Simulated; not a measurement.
Run report: SnH3Cl2F, molecular dynamics (part 1 of 3)

SnH3Cl2F, computed with RHF/def2-SVP.

It belongs to a series of runs on one base structure; here: dynamics from the highest image of the converged band. Figures and captions count atoms from 1; the log counts them from 0 in places.

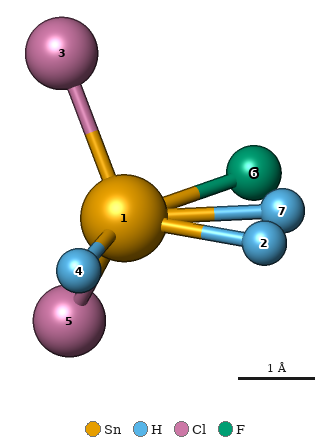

**Figure 1.** The structure as given in the input (ball-and-stick view, seen at a tilt; atoms are numbered from 1 in the order of the input). Sticks mark near contacts. Bond lengths as drawn: Cl–Sn 2.32 to 2.33 Å, F–Sn 2.13 Å and H–Sn 1.69 to 2.09 Å.

**Input file**
```yaml
crystal:
  periodic: [false, false, false]
  atoms:
    - { symbol: Sn, position_ang: [0.139749, -0.261962, -0.105355] }
    - { symbol: H, position_ang: [-0.043699, 0.110282, 1.866572] }
    - { symbol: Cl, position_ang: [2.173981, 0.153421, -1.151844] }
    - { symbol: H, position_ang: [-0.816572, 1.109363, -0.371963] }
    - { symbol: Cl, position_ang: [-1.036863, -2.068928, -0.972926] }
    - { symbol: F, position_ang: [1.10553, -1.529006, 1.312056] }
    - { symbol: H, position_ang: [0.524573, -0.684972, 1.90656] }
basis:
  gaussian: { orbitals: def2-SVP }
hamiltonian:
  xc: hf
md:
  timestep: 0.5
  n_steps: 200
  ensemble: nve
  temperature: 100.0
  initial_velocities: maxwell_boltzmann
  seed: 5106
```

Launch command:
```bash
dft run input.yaml --threads 1 --pin off --max-ram 2048MiB --backend cpu --events-out ev --progress --plain --runs-dir out
```

**What the program printed**
```
Engine: dft, aarch64-unknown-linux-gnu
Functional definition: HF
  exchange = exact_x
  correlation = 0
1012 factors; integrals over basis functions are off by at most 3.7e-4 eV
mean field evaluation 1: about -33553.4138 eV, gradient 3.1e1 eV
mean field evaluation 2: about -33553.5192 eV, gradient 3.1e1 eV
mean field evaluation 4: about -33555.8997 eV, gradient 2.2e0 eV
mean field evaluation 8: about -33555.9243 eV, gradient 2.0e-4 eV
mean field -33555.92426798 eV, -1233.1574718257 hartree, gradient 3.4e-5 eV, S^2 0.000000; 0 other end points of the search recorded, 0 dependent functions left out
the calculation of the forces begins
reference -33555.92426798 eV, -1233.1574718257 hartree; 34, 34 occupied and 57, 57 virtual orbitals, 1012 factors
md step     0: t =     0.00 fs  T =   100.0 K  F+E_penalty+E_count = -33555.92426798 eV  E_kin = 0.064630 eV  conserved = -33555.85963798 eV  (35 SCF iters)
these checks for a lower state are left out or cut short: starts, cluster_reference, orbital_swaps, neighbouring_geometries, increment
1012 factors; integrals over basis functions are off by at most 3.7e-4 eV
mean field evaluation 16: about -33555.9233 eV, gradient 8.4e-3 eV
mean field -33555.92329751 eV, -1233.1574361619 hartree, gradient 2.6e-5 eV, S^2 0.000000; 0 other end points of the search recorded, 0 dependent functions left out
the calculation of the forces begins
reference -33555.92329751 eV, -1233.1574361619 hartree; 34, 34 occupied and 57, 57 virtual orbitals, 1012 factors
md step     1: t =     0.50 fs  T =    98.5 K  F+E_penalty+E_count = -33555.92329751 eV  E_kin = 0.063667 eV  conserved = -33555.85963016 eV  (38 SCF iters)
[... from here on the SCF iterations and repeated set-up lines of each step are left out, up to the last step ...]
md step     2: t =     1.00 fs  T =    94.5 K  F+E_penalty+E_count = -33555.92070872 eV  E_kin = 0.061101 eV  conserved = -33555.85960744 eV  (37 SCF iters)
md step     3: t =     1.50 fs  T =    88.6 K  F+E_penalty+E_count = -33555.91686490 eV  E_kin = 0.057292 eV  conserved = -33555.85957252 eV  (37 SCF iters)
md step     4: t =     2.00 fs  T =    81.7 K  F+E_penalty+E_count = -33555.91232071 eV  E_kin = 0.052791 eV  conserved = -33555.85953019 eV  (38 SCF iters)
md step     5: t =     2.50 fs  T =    74.7 K  F+E_penalty+E_count = -33555.90774704 eV  E_kin = 0.048260 eV  conserved = -33555.85948679 eV  (38 SCF iters)
md step     6: t =     3.00 fs  T =    68.7 K  F+E_penalty+E_count = -33555.90383345 eV  E_kin = 0.044385 eV  conserved = -33555.85944840 eV  (38 SCF iters)
md step     7: t =     3.50 fs  T =    64.6 K  F+E_penalty+E_count = -33555.90118918 eV  E_kin = 0.041769 eV  conserved = -33555.85942046 eV  (38 SCF iters)
md step     8: t =     4.00 fs  T =    63.2 K  F+E_penalty+E_count = -33555.90026089 eV  E_kin = 0.040855 eV  conserved = -33555.85940550 eV  (38 SCF iters)
md step     9: t =     4.50 fs  T =    64.8 K  F+E_penalty+E_count = -33555.90129093 eV  E_kin = 0.041888 eV  conserved = -33555.85940303 eV  (38 SCF iters)
md step    10: t =     5.00 fs  T =    69.5 K  F+E_penalty+E_count = -33555.90432562 eV  E_kin = 0.044917 eV  conserved = -33555.85940906 eV  (38 SCF iters)
md step    11: t =     5.50 fs  T =    77.1 K  F+E_penalty+E_count = -33555.90927603 eV  E_kin = 0.049860 eV  conserved = -33555.85941625 eV  (38 SCF iters)
md step    12: t =     6.00 fs  T =    87.6 K  F+E_penalty+E_count = -33555.91602456 eV  E_kin = 0.056607 eV  conserved = -33555.85941722 eV  (38 SCF iters)
md step    13: t =     6.50 fs  T =   100.8 K  F+E_penalty+E_count = -33555.92455275 eV  E_kin = 0.065150 eV  conserved = -33555.85940266 eV  (38 SCF iters)
md step    14: t =     7.00 fs  T =   117.2 K  F+E_penalty+E_count = -33555.93508190 eV  E_kin = 0.075717 eV  conserved = -33555.85936463 eV  (38 SCF iters)
md step    15: t =     7.50 fs  T =   137.6 K  F+E_penalty+E_count = -33555.94820013 eV  E_kin = 0.088903 eV  conserved = -33555.85929751 eV  (37 SCF iters)
md step    16: t =     8.00 fs  T =   163.6 K  F+E_penalty+E_count = -33555.96495731 eV  E_kin = 0.105757 eV  conserved = -33555.85920033 eV  (37 SCF iters)
md step    17: t =     8.50 fs  T =   197.8 K  F+E_penalty+E_count = -33555.98689364 eV  E_kin = 0.127812 eV  conserved = -33555.85908135 eV  (34 SCF iters)
md step    18: t =     9.00 fs  T =   242.9 K  F+E_penalty+E_count = -33556.01593392 eV  E_kin = 0.156967 eV  conserved = -33555.85896686 eV  (56 SCF iters)
md step    19: t =     9.50 fs  T =   301.9 K  F+E_penalty+E_count = -33556.05402083 eV  E_kin = 0.195105 eV  conserved = -33555.85891578 eV  (35 SCF iters)
md step    20: t =    10.00 fs  T =   376.4 K  F+E_penalty+E_count = -33556.10228656 eV  E_kin = 0.243251 eV  conserved = -33555.85903524 eV  (34 SCF iters)
md step    21: t =    10.50 fs  T =   464.3 K  F+E_penalty+E_count = -33556.15956449 eV  E_kin = 0.300088 eV  conserved = -33555.85947692 eV  (34 SCF iters)
md step    22: t =    11.00 fs  T =   557.0 K  F+E_penalty+E_count = -33556.22037168 eV  E_kin = 0.360011 eV  conserved = -33555.86036043 eV  (34 SCF iters)
md step    23: t =    11.50 fs  T =   637.6 K  F+E_penalty+E_count = -33556.27360506 eV  E_kin = 0.412054 eV  conserved = -33555.86155089 eV  (33 SCF iters)
md step    24: t =    12.00 fs  T =   685.2 K  F+E_penalty+E_count = -33556.30520699 eV  E_kin = 0.442863 eV  conserved = -33555.86234444 eV  (33 SCF iters)
md step    25: t =    12.50 fs  T =   691.9 K  F+E_penalty+E_count = -33556.30874302 eV  E_kin = 0.447153 eV  conserved = -33555.86158987 eV  (33 SCF iters)
md step    26: t =    13.00 fs  T =   683.2 K  F+E_penalty+E_count = -33556.30061543 eV  E_kin = 0.441544 eV  conserved = -33555.85907169 eV  (34 SCF iters)
md step    27: t =    13.50 fs  T =   716.2 K  F+E_penalty+E_count = -33556.31995555 eV  E_kin = 0.462891 eV  conserved = -33555.85706504 eV  (34 SCF iters)
md step    28: t =    14.00 fs  T =   830.9 K  F+E_penalty+E_count = -33556.39529871 eV  E_kin = 0.537027 eV  conserved = -33555.85827209 eV  (34 SCF iters)
md step    29: t =    14.50 fs  T =  1001.0 K  F+E_penalty+E_count = -33556.50868111 eV  E_kin = 0.646941 eV  conserved = -33555.86174018 eV  (33 SCF iters)
md step    30: t =    15.00 fs  T =  1152.6 K  F+E_penalty+E_count = -33556.60914188 eV  E_kin = 0.744945 eV  conserved = -33555.86419671 eV  (33 SCF iters)
md step    31: t =    15.50 fs  T =  1228.9 K  F+E_penalty+E_count = -33556.65848131 eV  E_kin = 0.794236 eV  conserved = -33555.86424500 eV  (34 SCF iters)
md step    32: t =    16.00 fs  T =  1223.7 K  F+E_penalty+E_count = -33556.65358115 eV  E_kin = 0.790871 eV  conserved = -33555.86270999 eV  (34 SCF iters)
md step    33: t =    16.50 fs  T =  1169.4 K  F+E_penalty+E_count = -33556.61656921 eV  E_kin = 0.755763 eV  conserved = -33555.86080648 eV  (34 SCF iters)
md step    34: t =    17.00 fs  T =  1110.3 K  F+E_penalty+E_count = -33556.57685741 eV  E_kin = 0.717610 eV  conserved = -33555.85924713 eV  (33 SCF iters)
md step    35: t =    17.50 fs  T =  1084.7 K  F+E_penalty+E_count = -33556.55938091 eV  E_kin = 0.701067 eV  conserved = -33555.85831392 eV  (34 SCF iters)
md step    36: t =    18.00 fs  T =  1115.9 K  F+E_penalty+E_count = -33556.57933441 eV  E_kin = 0.721212 eV  conserved = -33555.85812254 eV  (34 SCF iters)
md step    37: t =    18.50 fs  T =  1208.6 K  F+E_penalty+E_count = -33556.63985711 eV  E_kin = 0.781087 eV  conserved = -33555.85877038 eV  (33 SCF iters)
md step    38: t =    19.00 fs  T =  1346.5 K  F+E_penalty+E_count = -33556.73053501 eV  E_kin = 0.870233 eV  conserved = -33555.86030228 eV  (34 SCF iters)
md step    39: t =    19.50 fs  T =  1492.9 K  F+E_penalty+E_count = -33556.82732670 eV  E_kin = 0.964871 eV  conserved = -33555.86245605 eV  (34 SCF iters)
md step    40: t =    20.00 fs  T =  1599.2 K  F+E_penalty+E_count = -33556.89780909 eV  E_kin = 1.033591 eV  conserved = -33555.86421821 eV  (34 SCF iters)
md step    41: t =    20.50 fs  T =  1630.6 K  F+E_penalty+E_count = -33556.91764480 eV  E_kin = 1.053861 eV  conserved = -33555.86378403 eV  (33 SCF iters)
md step    42: t =    21.00 fs  T =  1603.1 K  F+E_penalty+E_count = -33556.89641324 eV  E_kin = 1.036094 eV  conserved = -33555.86031923 eV  (33 SCF iters)
md step    43: t =    21.50 fs  T =  1592.0 K  F+E_penalty+E_count = -33556.88570287 eV  E_kin = 1.028910 eV  conserved = -33555.85679259 eV  (34 SCF iters)
md step    44: t =    22.00 fs  T =  1666.7 K  F+E_penalty+E_count = -33556.93488078 eV  E_kin = 1.077218 eV  conserved = -33555.85766328 eV  (34 SCF iters)
md step    45: t =    22.50 fs  T =  1809.4 K  F+E_penalty+E_count = -33557.03141482 eV  E_kin = 1.169421 eV  conserved = -33555.86199370 eV  (34 SCF iters)
md step    46: t =    23.00 fs  T =  1931.5 K  F+E_penalty+E_count = -33557.11328985 eV  E_kin = 1.248311 eV  conserved = -33555.86497897 eV  (34 SCF iters)
md step    47: t =    23.50 fs  T =  1964.9 K  F+E_penalty+E_count = -33557.13463036 eV  E_kin = 1.269885 eV  conserved = -33555.86474509 eV  (33 SCF iters)
md step    48: t =    24.00 fs  T =  1908.1 K  F+E_penalty+E_count = -33557.09586127 eV  E_kin = 1.233191 eV  conserved = -33555.86267027 eV  (34 SCF iters)
md step    49: t =    24.50 fs  T =  1805.0 K  F+E_penalty+E_count = -33557.02697344 eV  E_kin = 1.166548 eV  conserved = -33555.86042582 eV  (34 SCF iters)
md step    50: t =    25.00 fs  T =  1707.9 K  F+E_penalty+E_count = -33556.96264709 eV  E_kin = 1.103825 eV  conserved = -33555.85882185 eV  (35 SCF iters)
md step    51: t =    25.50 fs  T =  1656.3 K  F+E_penalty+E_count = -33556.92853738 eV  E_kin = 1.070467 eV  conserved = -33555.85807059 eV  (35 SCF iters)
md step    52: t =    26.00 fs  T =  1668.9 K  F+E_penalty+E_count = -33556.93681905 eV  E_kin = 1.078616 eV  conserved = -33555.85820319 eV  (35 SCF iters)
md step    53: t =    26.50 fs  T =  1742.2 K  F+E_penalty+E_count = -33556.98520281 eV  E_kin = 1.125954 eV  conserved = -33555.85924901 eV  (34 SCF iters)
md step    54: t =    27.00 fs  T =  1849.8 K  F+E_penalty+E_count = -33557.05669729 eV  E_kin = 1.195538 eV  conserved = -33555.86115880 eV  (35 SCF iters)
md step    55: t =    27.50 fs  T =  1946.3 K  F+E_penalty+E_count = -33557.12135742 eV  E_kin = 1.257910 eV  conserved = -33555.86344718 eV  (33 SCF iters)
md step    56: t =    28.00 fs  T =  1981.4 K  F+E_penalty+E_count = -33557.14529646 eV  E_kin = 1.280590 eV  conserved = -33555.86470616 eV  (33 SCF iters)
md step    57: t =    28.50 fs  T =  1933.9 K  F+E_penalty+E_count = -33557.11285576 eV  E_kin = 1.249880 eV  conserved = -33555.86297591 eV  (34 SCF iters)
md step    58: t =    29.00 fs  T =  1848.7 K  F+E_penalty+E_count = -33557.05325530 eV  E_kin = 1.194791 eV  conserved = -33555.85846403 eV  (34 SCF iters)
md step    59: t =    29.50 fs  T =  1821.0 K  F+E_penalty+E_count = -33557.03265795 eV  E_kin = 1.176884 eV  conserved = -33555.85577354 eV  (33 SCF iters)
md step    60: t =    30.00 fs  T =  1903.4 K  F+E_penalty+E_count = -33557.08868513 eV  E_kin = 1.230192 eV  conserved = -33555.85849285 eV  (34 SCF iters)
md step    61: t =    30.50 fs  T =  2042.0 K  F+E_penalty+E_count = -33557.18295777 eV  E_kin = 1.319732 eV  conserved = -33555.86322627 eV  (33 SCF iters)
md step    62: t =    31.00 fs  T =  2136.5 K  F+E_penalty+E_count = -33557.24604083 eV  E_kin = 1.380816 eV  conserved = -33555.86522501 eV  (33 SCF iters)
md step    63: t =    31.50 fs  T =  2136.2 K  F+E_penalty+E_count = -33557.24474650 eV  E_kin = 1.380640 eV  conserved = -33555.86410642 eV  (33 SCF iters)
md step    64: t =    32.00 fs  T =  2059.1 K  F+E_penalty+E_count = -33557.19262081 eV  E_kin = 1.330819 eV  conserved = -33555.86180216 eV  (33 SCF iters)
md step    65: t =    32.50 fs  T =  1955.9 K  F+E_penalty+E_count = -33557.12386519 eV  E_kin = 1.264107 eV  conserved = -33555.85975782 eV  (37 SCF iters)
md step    66: t =    33.00 fs  T =  1875.6 K  F+E_penalty+E_count = -33557.07067019 eV  E_kin = 1.212178 eV  conserved = -33555.85849194 eV  (38 SCF iters)
md step    67: t =    33.50 fs  T =  1849.8 K  F+E_penalty+E_count = -33557.05362336 eV  E_kin = 1.195533 eV  conserved = -33555.85809053 eV  (29 SCF iters)
md step    68: t =    34.00 fs  T =  1888.8 K  F+E_penalty+E_count = -33557.07931204 eV  E_kin = 1.220729 eV  conserved = -33555.85858275 eV  (28 SCF iters)
md step    69: t =    34.50 fs  T =  1980.0 K  F+E_penalty+E_count = -33557.13965334 eV  E_kin = 1.279645 eV  conserved = -33555.86000830 eV  (27 SCF iters)
md step    70: t =    35.00 fs  T =  2088.4 K  F+E_penalty+E_count = -33557.21190583 eV  E_kin = 1.349728 eV  conserved = -33555.86217784 eV  (37 SCF iters)
md step    71: t =    35.50 fs  T =  2164.5 K  F+E_penalty+E_count = -33557.26304788 eV  E_kin = 1.398904 eV  conserved = -33555.86414402 eV  (38 SCF iters)
md step    72: t =    36.00 fs  T =  2169.0 K  F+E_penalty+E_count = -33557.26576648 eV  E_kin = 1.401814 eV  conserved = -33555.86395243 eV  (36 SCF iters)
md step    73: t =    36.50 fs  T =  2114.6 K  F+E_penalty+E_count = -33557.22700482 eV  E_kin = 1.366674 eV  conserved = -33555.86033036 eV  (37 SCF iters)
md step    74: t =    37.00 fs  T =  2082.1 K  F+E_penalty+E_count = -33557.20187588 eV  E_kin = 1.345687 eV  conserved = -33555.85618891 eV  (36 SCF iters)
md step    75: t =    37.50 fs  T =  2153.9 K  F+E_penalty+E_count = -33557.24888192 eV  E_kin = 1.392040 eV  conserved = -33555.85684193 eV  (36 SCF iters)
md step    76: t =    38.00 fs  T =  2315.8 K  F+E_penalty+E_count = -33557.35841380 eV  E_kin = 1.496699 eV  conserved = -33555.86171453 eV  (36 SCF iters)
md step    77: t =    38.50 fs  T =  2468.2 K  F+E_penalty+E_count = -33557.46042503 eV  E_kin = 1.595167 eV  conserved = -33555.86525774 eV  (37 SCF iters)
md step    78: t =    39.00 fs  T =  2529.8 K  F+E_penalty+E_count = -33557.50013144 eV  E_kin = 1.635002 eV  conserved = -33555.86512970 eV  (38 SCF iters)
md step    79: t =    39.50 fs  T =  2495.0 K  F+E_penalty+E_count = -33557.47542467 eV  E_kin = 1.612533 eV  conserved = -33555.86289139 eV  (37 SCF iters)
md step    80: t =    40.00 fs  T =  2410.3 K  F+E_penalty+E_count = -33557.41824148 eV  E_kin = 1.557775 eV  conserved = -33555.86046628 eV  (38 SCF iters)
md step    81: t =    40.50 fs  T =  2332.0 K  F+E_penalty+E_count = -33557.36592502 eV  E_kin = 1.507161 eV  conserved = -33555.85876405 eV  (29 SCF iters)
md step    82: t =    41.00 fs  T =  2301.8 K  F+E_penalty+E_count = -33557.34569305 eV  E_kin = 1.487683 eV  conserved = -33555.85801032 eV  (28 SCF iters)
md step    83: t =    41.50 fs  T =  2338.8 K  F+E_penalty+E_count = -33557.36977923 eV  E_kin = 1.511549 eV  conserved = -33555.85823039 eV  (27 SCF iters)
md step    84: t =    42.00 fs  T =  2437.0 K  F+E_penalty+E_count = -33557.43449122 eV  E_kin = 1.575051 eV  conserved = -33555.85944018 eV  (27 SCF iters)
md step    85: t =    42.50 fs  T =  2566.5 K  F+E_penalty+E_count = -33557.52025336 eV  E_kin = 1.658722 eV  conserved = -33555.86153118 eV  (37 SCF iters)
md step    86: t =    43.00 fs  T =  2677.7 K  F+E_penalty+E_count = -33557.59441332 eV  E_kin = 1.730567 eV  conserved = -33555.86384598 eV  (37 SCF iters)
md step    87: t =    43.50 fs  T =  2720.4 K  F+E_penalty+E_count = -33557.62293368 eV  E_kin = 1.758220 eV  conserved = -33555.86471385 eV  (37 SCF iters)
md step    88: t =    44.00 fs  T =  2682.6 K  F+E_penalty+E_count = -33557.59601701 eV  E_kin = 1.733789 eV  conserved = -33555.86222825 eV  (35 SCF iters)
md step    89: t =    44.50 fs  T =  2623.3 K  F+E_penalty+E_count = -33557.55292102 eV  E_kin = 1.695419 eV  conserved = -33555.85750246 eV  (37 SCF iters)
md step    90: t =    45.00 fs  T =  2638.8 K  F+E_penalty+E_count = -33557.56132848 eV  E_kin = 1.705482 eV  conserved = -33555.85584680 eV  (36 SCF iters)
```

Run time: the run behind this (7 atoms in its input) took 7.9 min of wall time on one thread of Arm Neoverse V1, with a peak memory of 0.19 GiB. The host was shared, so the time is rough. The program was a development build.
